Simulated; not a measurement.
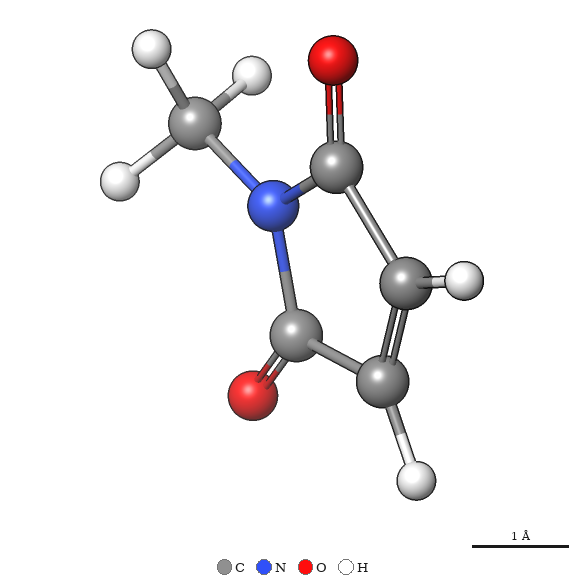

A ball-and-stick model of a molecule.

The geometry was computed by an optimisation with PBE-D4/def2-SVP. No frequency run is at hand to confirm it as a minimum.

Give the formula.

Answer. C5H5NO2, 13 atoms: 5 carbon, 5 hydrogen, 1 nitrogen and 2 oxygen.

Which point group does it belong to?

Answer. Cs.

Write the SMILES.

Answer. CN1C(=O)C=CC1=O

The run behind this (13 atoms in its input) took 28 s of wall time on 2 threads of AMD EPYC 7R13. The host was shared, and the program was a development build.
